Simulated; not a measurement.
## CH$_{6}$GeO: molecular dynamics (part 1 of 4)

System: CH$_{6}$GeO.
Method: RHF/def2-SVP.

It belongs to a series of runs on one base structure; here: dynamics from the highest image of the converged band. Figures and captions count atoms from 1; the log counts them from 0 in places.

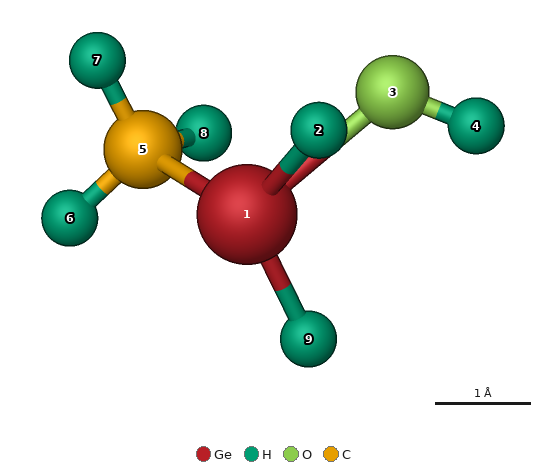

**Figure 1.** The input geometry (ball-and-stick view, seen at a tilt; atoms are numbered from 1 in the order of the input). Sticks mark near contacts.

Key numbers:

- outcome: finished
- mean temperature over the second half: 1383 K
- trajectory: 200 steps, 100 fs
- ensemble: nve
- temperature in the input: 100.0 K
- time step: 0.5 fs
- potential energy (last step): −59624.7462 eV
- mean-field energy (last step): −59624.7462 eV
- largest force (length of the vector) (last step): 5.021 eV/Å
- hardware: 1 thread of Intel Xeon (Granite Rapids), 32 GiB of memory available, shared host
- wall time: 3.9 min
- peak memory: 0.18 GiB

Notes:

So short a trajectory is not equilibrated.

The input:
```yaml
crystal:
  periodic: [false, false, false]
  atoms:
    - { symbol: Ge, position_ang: [-0.304698, -0.065125, 0.358294] }
    - { symbol: H, position_ang: [0.866107, -0.157241, 1.487867] }
    - { symbol: O, position_ang: [1.689319, 0.102231, 0.454131] }
    - { symbol: H, position_ang: [2.213091, -0.637455, 0.170724] }
    - { symbol: C, position_ang: [-0.877723, 1.545679, -0.598364] }
    - { symbol: H, position_ang: [-1.932502, 1.476877, -0.870212] }
    - { symbol: H, position_ang: [-0.728312, 2.433822, 0.014036] }
    - { symbol: H, position_ang: [-0.289757, 1.643005, -1.513685] }
    - { symbol: H, position_ang: [-0.537626, -1.253494, -0.605393] }
basis:
  gaussian: { orbitals: def2-SVP }
hamiltonian:
  xc: hf
md:
  timestep: 0.5
  n_steps: 200
  ensemble: nve
  temperature: 100.0
  initial_velocities: maxwell_boltzmann
  seed: 5235
```

Command:
```bash
dft run input.yaml --threads 1 --pin off --max-ram 2048MiB --backend cpu --events-out ev --progress --plain --runs-dir out
```

What the program printed:
```
Engine: dft, x86_64-unknown-linux-gnu
Functional definition: HF
  exchange = exact_x
  correlation = 0
970 factors; integrals over basis functions are off by at most 3.5e-4 eV
mean field evaluation 1: about -59620.3671 eV, gradient 3.8e1 eV
mean field evaluation 2: about -59620.4053 eV, gradient 3.8e1 eV
mean field evaluation 4: about -59623.6007 eV, gradient 3.7e0 eV
mean field evaluation 8: about -59623.6580 eV, gradient 1.2e-3 eV
mean field -59623.65800777 eV, -2191.1290174188 hartree, gradient 2.1e-5 eV, S^2 0.000000; 0 other end points of the search recorded, 0 dependent functions left out
the calculation of the forces begins
reference -59623.65800777 eV, -2191.1290174188 hartree; 26, 26 occupied and 64, 64 virtual orbitals, 970 factors
md step     0: t =     0.00 fs  T =   100.0 K  F+E_penalty+E_count = -59623.65800777 eV  E_kin = 0.090482 eV  conserved = -59623.56752578 eV  (35 SCF iters)
these checks for a lower state are left out or cut short: starts, cluster_reference, orbital_swaps, neighbouring_geometries, increment
970 factors; integrals over basis functions are off by at most 3.7e-4 eV
mean field evaluation 16: about -59623.6545 eV, gradient 1.7e-3 eV
mean field -59623.65452228 eV, -2191.1288893291 hartree, gradient 1.8e-5 eV, S^2 0.000000; 0 other end points of the search recorded, 0 dependent functions left out
the calculation of the forces begins
reference -59623.65452228 eV, -2191.1288893291 hartree; 26, 26 occupied and 64, 64 virtual orbitals, 970 factors
md step     1: t =     0.50 fs  T =    96.2 K  F+E_penalty+E_count = -59623.65452228 eV  E_kin = 0.087085 eV  conserved = -59623.56743705 eV  (38 SCF iters)
[... from here on the SCF iterations and repeated set-up lines of each step are left out, up to the last step ...]
md step     2: t =     1.00 fs  T =    85.4 K  F+E_penalty+E_count = -59623.64449826 eV  E_kin = 0.077257 eV  conserved = -59623.56724135 eV  (27 SCF iters)
md step     3: t =     1.50 fs  T =    70.6 K  F+E_penalty+E_count = -59623.63092691 eV  E_kin = 0.063919 eV  conserved = -59623.56700788 eV  (28 SCF iters)
md step     4: t =     2.00 fs  T =    56.0 K  F+E_penalty+E_count = -59623.61743584 eV  E_kin = 0.050630 eV  conserved = -59623.56680577 eV  (28 SCF iters)
md step     5: t =     2.50 fs  T =    44.8 K  F+E_penalty+E_count = -59623.60719376 eV  E_kin = 0.040509 eV  conserved = -59623.56668517 eV  (27 SCF iters)
md step     6: t =     3.00 fs  T =    39.1 K  F+E_penalty+E_count = -59623.60209244 eV  E_kin = 0.035420 eV  conserved = -59623.56667196 eV  (27 SCF iters)
md step     7: t =     3.50 fs  T =    39.3 K  F+E_penalty+E_count = -59623.60235037 eV  E_kin = 0.035591 eV  conserved = -59623.56675965 eV  (27 SCF iters)
md step     8: t =     4.00 fs  T =    43.9 K  F+E_penalty+E_count = -59623.60659844 eV  E_kin = 0.039681 eV  conserved = -59623.56691710 eV  (27 SCF iters)
md step     9: t =     4.50 fs  T =    50.0 K  F+E_penalty+E_count = -59623.61237809 eV  E_kin = 0.045284 eV  conserved = -59623.56709455 eV  (27 SCF iters)
md step    10: t =     5.00 fs  T =    54.9 K  F+E_penalty+E_count = -59623.61694028 eV  E_kin = 0.049707 eV  conserved = -59623.56723357 eV  (28 SCF iters)
md step    11: t =     5.50 fs  T =    56.2 K  F+E_penalty+E_count = -59623.61817355 eV  E_kin = 0.050892 eV  conserved = -59623.56728127 eV  (28 SCF iters)
md step    12: t =     6.00 fs  T =    53.3 K  F+E_penalty+E_count = -59623.61542489 eV  E_kin = 0.048216 eV  conserved = -59623.56720927 eV  (28 SCF iters)
md step    13: t =     6.50 fs  T =    47.4 K  F+E_penalty+E_count = -59623.60991313 eV  E_kin = 0.042879 eV  conserved = -59623.56703410 eV  (28 SCF iters)
md step    14: t =     7.00 fs  T =    41.6 K  F+E_penalty+E_count = -59623.60444333 eV  E_kin = 0.037623 eV  conserved = -59623.56682017 eV  (30 SCF iters)
md step    15: t =     7.50 fs  T =    39.4 K  F+E_penalty+E_count = -59623.60235920 eV  E_kin = 0.035694 eV  conserved = -59623.56666546 eV  (30 SCF iters)
md step    16: t =     8.00 fs  T =    43.5 K  F+E_penalty+E_count = -59623.60604564 eV  E_kin = 0.039395 eV  conserved = -59623.56665096 eV  (30 SCF iters)
md step    17: t =     8.50 fs  T =    54.1 K  F+E_penalty+E_count = -59623.61571109 eV  E_kin = 0.048919 eV  conserved = -59623.56679234 eV  (29 SCF iters)
md step    18: t =     9.00 fs  T =    68.7 K  F+E_penalty+E_count = -59623.62916363 eV  E_kin = 0.062138 eV  conserved = -59623.56702550 eV  (29 SCF iters)
md step    19: t =     9.50 fs  T =    83.5 K  F+E_penalty+E_count = -59623.64278684 eV  E_kin = 0.075546 eV  conserved = -59623.56724055 eV  (37 SCF iters)
md step    20: t =    10.00 fs  T =    94.9 K  F+E_penalty+E_count = -59623.65322251 eV  E_kin = 0.085885 eV  conserved = -59623.56733733 eV  (37 SCF iters)
md step    21: t =    10.50 fs  T =   101.3 K  F+E_penalty+E_count = -59623.65892564 eV  E_kin = 0.091659 eV  conserved = -59623.56726638 eV  (37 SCF iters)
md step    22: t =    11.00 fs  T =   103.8 K  F+E_penalty+E_count = -59623.66095713 eV  E_kin = 0.093920 eV  conserved = -59623.56703736 eV  (36 SCF iters)
md step    23: t =    11.50 fs  T =   106.3 K  F+E_penalty+E_count = -59623.66287301 eV  E_kin = 0.096174 eV  conserved = -59623.56669907 eV  (37 SCF iters)
md step    24: t =    12.00 fs  T =   114.6 K  F+E_penalty+E_count = -59623.66999165 eV  E_kin = 0.103681 eV  conserved = -59623.56631063 eV  (37 SCF iters)
md step    25: t =    12.50 fs  T =   135.5 K  F+E_penalty+E_count = -59623.68848002 eV  E_kin = 0.122562 eV  conserved = -59623.56591789 eV  (36 SCF iters)
md step    26: t =    13.00 fs  T =   175.8 K  F+E_penalty+E_count = -59623.72463310 eV  E_kin = 0.159086 eV  conserved = -59623.56554682 eV  (35 SCF iters)
md step    27: t =    13.50 fs  T =   242.3 K  F+E_penalty+E_count = -59623.78448598 eV  E_kin = 0.219268 eV  conserved = -59623.56521773 eV  (35 SCF iters)
md step    28: t =    14.00 fs  T =   341.0 K  F+E_penalty+E_count = -59623.87354839 eV  E_kin = 0.308550 eV  conserved = -59623.56499820 eV  (36 SCF iters)
md step    29: t =    14.50 fs  T =   476.1 K  F+E_penalty+E_count = -59623.99590438 eV  E_kin = 0.430796 eV  conserved = -59623.56510796 eV  (35 SCF iters)
md step    30: t =    15.00 fs  T =   646.7 K  F+E_penalty+E_count = -59624.15117890 eV  E_kin = 0.585108 eV  conserved = -59623.56607096 eV  (34 SCF iters)
md step    31: t =    15.50 fs  T =   838.4 K  F+E_penalty+E_count = -59624.32734918 eV  E_kin = 0.758572 eV  conserved = -59623.56877674 eV  (34 SCF iters)
md step    32: t =    16.00 fs  T =  1011.6 K  F+E_penalty+E_count = -59624.48921724 eV  E_kin = 0.915291 eV  conserved = -59623.57392651 eV  (34 SCF iters)
md step    33: t =    16.50 fs  T =  1096.7 K  F+E_penalty+E_count = -59624.57217355 eV  E_kin = 0.992309 eV  conserved = -59623.57986422 eV  (33 SCF iters)
md step    34: t =    17.00 fs  T =  1031.7 K  F+E_penalty+E_count = -59624.51300102 eV  E_kin = 0.933493 eV  conserved = -59623.57950764 eV  (33 SCF iters)
md step    35: t =    17.50 fs  T =   866.8 K  F+E_penalty+E_count = -59624.35021356 eV  E_kin = 0.784262 eV  conserved = -59623.56595147 eV  (32 SCF iters)
md step    36: t =    18.00 fs  T =   816.9 K  F+E_penalty+E_count = -59624.29252473 eV  E_kin = 0.739124 eV  conserved = -59623.55340110 eV  (32 SCF iters)
md step    37: t =    18.50 fs  T =  1043.3 K  F+E_penalty+E_count = -59624.50770715 eV  E_kin = 0.944014 eV  conserved = -59623.56369330 eV  (32 SCF iters)
md step    38: t =    19.00 fs  T =  1408.5 K  F+E_penalty+E_count = -59624.85552826 eV  E_kin = 1.274407 eV  conserved = -59623.58112149 eV  (33 SCF iters)
md step    39: t =    19.50 fs  T =  1653.9 K  F+E_penalty+E_count = -59625.08180580 eV  E_kin = 1.496460 eV  conserved = -59623.58534554 eV  (33 SCF iters)
md step    40: t =    20.00 fs  T =  1679.2 K  F+E_penalty+E_count = -59625.09932430 eV  E_kin = 1.519332 eV  conserved = -59623.57999252 eV  (33 SCF iters)
md step    41: t =    20.50 fs  T =  1541.0 K  F+E_penalty+E_count = -59624.96773091 eV  E_kin = 1.394370 eV  conserved = -59623.57336072 eV  (33 SCF iters)
md step    42: t =    21.00 fs  T =  1338.1 K  F+E_penalty+E_count = -59624.77933977 eV  E_kin = 1.210757 eV  conserved = -59623.56858277 eV  (33 SCF iters)
md step    43: t =    21.50 fs  T =  1149.6 K  F+E_penalty+E_count = -59624.60587233 eV  E_kin = 1.040147 eV  conserved = -59623.56572539 eV  (33 SCF iters)
md step    44: t =    22.00 fs  T =  1025.6 K  F+E_penalty+E_count = -59624.49221735 eV  E_kin = 0.928021 eV  conserved = -59623.56419674 eV  (36 SCF iters)
md step    45: t =    22.50 fs  T =   994.2 K  F+E_penalty+E_count = -59624.46314418 eV  E_kin = 0.899578 eV  conserved = -59623.56356590 eV  (34 SCF iters)
md step    46: t =    23.00 fs  T =  1066.9 K  F+E_penalty+E_count = -59624.52906652 eV  E_kin = 0.965368 eV  conserved = -59623.56369838 eV  (34 SCF iters)
md step    47: t =    23.50 fs  T =  1241.2 K  F+E_penalty+E_count = -59624.68780272 eV  E_kin = 1.123026 eV  conserved = -59623.56477709 eV  (34 SCF iters)
md step    48: t =    24.00 fs  T =  1496.9 K  F+E_penalty+E_count = -59624.92180370 eV  E_kin = 1.354467 eV  conserved = -59623.56733657 eV  (32 SCF iters)
md step    49: t =    24.50 fs  T =  1788.7 K  F+E_penalty+E_count = -59625.19060111 eV  E_kin = 1.618418 eV  conserved = -59623.57218360 eV  (33 SCF iters)
md step    50: t =    25.00 fs  T =  2034.9 K  F+E_penalty+E_count = -59625.42079549 eV  E_kin = 1.841213 eV  conserved = -59623.57958258 eV  (32 SCF iters)
md step    51: t =    25.50 fs  T =  2123.6 K  F+E_penalty+E_count = -59625.50797006 eV  E_kin = 1.921513 eV  conserved = -59623.58645699 eV  (31 SCF iters)
md step    52: t =    26.00 fs  T =  1976.5 K  F+E_penalty+E_count = -59625.37141823 eV  E_kin = 1.788413 eV  conserved = -59623.58300560 eV  (31 SCF iters)
md step    53: t =    26.50 fs  T =  1689.3 K  F+E_penalty+E_count = -59625.09161349 eV  E_kin = 1.528556 eV  conserved = -59623.56305758 eV  (31 SCF iters)
md step    54: t =    27.00 fs  T =  1554.9 K  F+E_penalty+E_count = -59624.95756887 eV  E_kin = 1.406892 eV  conserved = -59623.55067680 eV  (31 SCF iters)
md step    55: t =    27.50 fs  T =  1730.3 K  F+E_penalty+E_count = -59625.13258964 eV  E_kin = 1.565589 eV  conserved = -59623.56700112 eV  (31 SCF iters)
md step    56: t =    28.00 fs  T =  2006.2 K  F+E_penalty+E_count = -59625.39949356 eV  E_kin = 1.815261 eV  conserved = -59623.58423240 eV  (31 SCF iters)
md step    57: t =    28.50 fs  T =  2116.2 K  F+E_penalty+E_count = -59625.49949530 eV  E_kin = 1.914821 eV  conserved = -59623.58467468 eV  (32 SCF iters)
md step    58: t =    29.00 fs  T =  2009.4 K  F+E_penalty+E_count = -59625.39547046 eV  E_kin = 1.818187 eV  conserved = -59623.57728366 eV  (31 SCF iters)
md step    59: t =    29.50 fs  T =  1778.2 K  F+E_penalty+E_count = -59625.17950420 eV  E_kin = 1.608940 eV  conserved = -59623.57056418 eV  (32 SCF iters)
md step    60: t =    30.00 fs  T =  1527.1 K  F+E_penalty+E_count = -59624.94830871 eV  E_kin = 1.381792 eV  conserved = -59623.56651707 eV  (32 SCF iters)
md step    61: t =    30.50 fs  T =  1326.0 K  F+E_penalty+E_count = -59624.76429339 eV  E_kin = 1.199785 eV  conserved = -59623.56450814 eV  (34 SCF iters)
md step    62: t =    31.00 fs  T =  1211.7 K  F+E_penalty+E_count = -59624.66001248 eV  E_kin = 1.096339 eV  conserved = -59623.56367334 eV  (34 SCF iters)
md step    63: t =    31.50 fs  T =  1200.1 K  F+E_penalty+E_count = -59624.64941363 eV  E_kin = 1.085833 eV  conserved = -59623.56358104 eV  (34 SCF iters)
md step    64: t =    32.00 fs  T =  1292.7 K  F+E_penalty+E_count = -59624.73394201 eV  E_kin = 1.169647 eV  conserved = -59623.56429537 eV  (34 SCF iters)
md step    65: t =    32.50 fs  T =  1475.7 K  F+E_penalty+E_count = -59624.90158204 eV  E_kin = 1.335231 eV  conserved = -59623.56635123 eV  (34 SCF iters)
md step    66: t =    33.00 fs  T =  1711.5 K  F+E_penalty+E_count = -59625.11924038 eV  E_kin = 1.548588 eV  conserved = -59623.57065194 eV  (33 SCF iters)
md step    67: t =    33.50 fs  T =  1926.6 K  F+E_penalty+E_count = -59625.32099641 eV  E_kin = 1.743203 eV  conserved = -59623.57779390 eV  (35 SCF iters)
md step    68: t =    34.00 fs  T =  2010.4 K  F+E_penalty+E_count = -59625.40463178 eV  E_kin = 1.819065 eV  conserved = -59623.58556644 eV  (32 SCF iters)
md step    69: t =    34.50 fs  T =  1867.3 K  F+E_penalty+E_count = -59625.27449953 eV  E_kin = 1.689547 eV  conserved = -59623.58495286 eV  (31 SCF iters)
md step    70: t =    35.00 fs  T =  1554.4 K  F+E_penalty+E_count = -59624.97341663 eV  E_kin = 1.406438 eV  conserved = -59623.56697863 eV  (32 SCF iters)
md step    71: t =    35.50 fs  T =  1351.0 K  F+E_penalty+E_count = -59624.77324598 eV  E_kin = 1.222417 eV  conserved = -59623.55082882 eV  (32 SCF iters)
md step    72: t =    36.00 fs  T =  1467.3 K  F+E_penalty+E_count = -59624.89140674 eV  E_kin = 1.327631 eV  conserved = -59623.56377581 eV  (31 SCF iters)
md step    73: t =    36.50 fs  T =  1738.8 K  F+E_penalty+E_count = -59625.15615402 eV  E_kin = 1.573294 eV  conserved = -59623.58286007 eV  (31 SCF iters)
md step    74: t =    37.00 fs  T =  1877.5 K  F+E_penalty+E_count = -59625.28409873 eV  E_kin = 1.698759 eV  conserved = -59623.58533981 eV  (33 SCF iters)
md step    75: t =    37.50 fs  T =  1797.0 K  F+E_penalty+E_count = -59625.20422883 eV  E_kin = 1.625922 eV  conserved = -59623.57830650 eV  (33 SCF iters)
md step    76: t =    38.00 fs  T =  1577.3 K  F+E_penalty+E_count = -59624.99836750 eV  E_kin = 1.427172 eV  conserved = -59623.57119569 eV  (33 SCF iters)
md step    77: t =    38.50 fs  T =  1326.2 K  F+E_penalty+E_count = -59624.76661940 eV  E_kin = 1.199946 eV  conserved = -59623.56667383 eV  (33 SCF iters)
md step    78: t =    39.00 fs  T =  1120.1 K  F+E_penalty+E_count = -59624.57778014 eV  E_kin = 1.013456 eV  conserved = -59623.56432380 eV  (33 SCF iters)
md step    79: t =    39.50 fs  T =  1001.5 K  F+E_penalty+E_count = -59624.46952859 eV  E_kin = 0.906188 eV  conserved = -59623.56334015 eV  (34 SCF iters)
md step    80: t =    40.00 fs  T =   989.2 K  F+E_penalty+E_count = -59624.45831504 eV  E_kin = 0.895053 eV  conserved = -59623.56326195 eV  (34 SCF iters)
md step    81: t =    40.50 fs  T =  1084.9 K  F+E_penalty+E_count = -59624.54569000 eV  E_kin = 0.981653 eV  conserved = -59623.56403686 eV  (34 SCF iters)
md step    82: t =    41.00 fs  T =  1274.2 K  F+E_penalty+E_count = -59624.71899437 eV  E_kin = 1.152962 eV  conserved = -59623.56603244 eV  (33 SCF iters)
md step    83: t =    41.50 fs  T =  1520.9 K  F+E_penalty+E_count = -59624.94617231 eV  E_kin = 1.376132 eV  conserved = -59623.57004025 eV  (32 SCF iters)
md step    84: t =    42.00 fs  T =  1755.8 K  F+E_penalty+E_count = -59625.16551896 eV  E_kin = 1.588682 eV  conserved = -59623.57683728 eV  (32 SCF iters)
md step    85: t =    42.50 fs  T =  1872.1 K  F+E_penalty+E_count = -59625.27904683 eV  E_kin = 1.693898 eV  conserved = -59623.58514837 eV  (32 SCF iters)
md step    86: t =    43.00 fs  T =  1762.5 K  F+E_penalty+E_count = -59625.18210138 eV  E_kin = 1.594785 eV  conserved = -59623.58731662 eV  (33 SCF iters)
md step    87: t =    43.50 fs  T =  1448.4 K  F+E_penalty+E_count = -59624.88231164 eV  E_kin = 1.310509 eV  conserved = -59623.57180305 eV  (33 SCF iters)
md step    88: t =    44.00 fs  T =  1196.4 K  F+E_penalty+E_count = -59624.63340867 eV  E_kin = 1.082537 eV  conserved = -59623.55087138 eV  (33 SCF iters)
md step    89: t =    44.50 fs  T =  1288.3 K  F+E_penalty+E_count = -59624.72467445 eV  E_kin = 1.165697 eV  conserved = -59623.55897769 eV  (36 SCF iters)
md step    90: t =    45.00 fs  T =  1619.3 K  F+E_penalty+E_count = -59625.04674598 eV  E_kin = 1.465201 eV  conserved = -59623.58154519 eV  (32 SCF iters)
md step    91: t =    45.50 fs  T =  1857.7 K  F+E_penalty+E_count = -59625.26863166 eV  E_kin = 1.680891 eV  conserved = -59623.58774018 eV  (33 SCF iters)
md step    92: t =    46.00 fs  T =  1854.0 K  F+E_penalty+E_count = -59625.25873494 eV  E_kin = 1.677575 eV  conserved = -59623.58116030 eV  (33 SCF iters)
md step    93: t =    46.50 fs  T =  1669.5 K  F+E_penalty+E_count = -59625.08376496 eV  E_kin = 1.510564 eV  conserved = -59623.57320051 eV  (33 SCF iters)
md step    94: t =    47.00 fs  T =  1419.7 K  F+E_penalty+E_count = -59624.85245357 eV  E_kin = 1.284580 eV  conserved = -59623.56787332 eV  (34 SCF iters)
md step    95: t =    47.50 fs  T =  1193.3 K  F+E_penalty+E_count = -59624.64467989 eV  E_kin = 1.079705 eV  conserved = -59623.56497530 eV  (34 SCF iters)
md step    96: t =    48.00 fs  T =  1042.1 K  F+E_penalty+E_count = -59624.50646116 eV  E_kin = 0.942890 eV  conserved = -59623.56357147 eV  (35 SCF iters)
md step    97: t =    48.50 fs  T =   992.2 K  F+E_penalty+E_count = -59624.46087815 eV  E_kin = 0.897768 eV  conserved = -59623.56310969 eV  (36 SCF iters)
md step    98: t =    49.00 fs  T =  1052.0 K  F+E_penalty+E_count = -59624.51545127 eV  E_kin = 0.951878 eV  conserved = -59623.56357371 eV  (36 SCF iters)
md step    99: t =    49.50 fs  T =  1212.1 K  F+E_penalty+E_count = -59624.66220954 eV  E_kin = 1.096755 eV  conserved = -59623.56545459 eV  (35 SCF iters)
md step   100: t =    50.00 fs  T =  1437.9 K  F+E_penalty+E_count = -59624.87068188 eV  E_kin = 1.301017 eV  conserved = -59623.56966514 eV  (35 SCF iters)
md step   101: t =    50.50 fs  T =  1656.7 K  F+E_penalty+E_count = -59625.07598968 eV  E_kin = 1.499011 eV  conserved = -59623.57697895 eV  (35 SCF iters)
md step   102: t =    51.00 fs  T =  1754.1 K  F+E_penalty+E_count = -59625.17287458 eV  E_kin = 1.587145 eV  conserved = -59623.58572987 eV  (35 SCF iters)
md step   103: t =    51.50 fs  T =  1618.7 K  F+E_penalty+E_count = -59625.05198908 eV  E_kin = 1.464671 eV  conserved = -59623.58731802 eV  (35 SCF iters)
md step   104: t =    52.00 fs  T =  1283.2 K  F+E_penalty+E_count = -59624.73136770 eV  E_kin = 1.161032 eV  conserved = -59623.57033619 eV  (36 SCF iters)
```
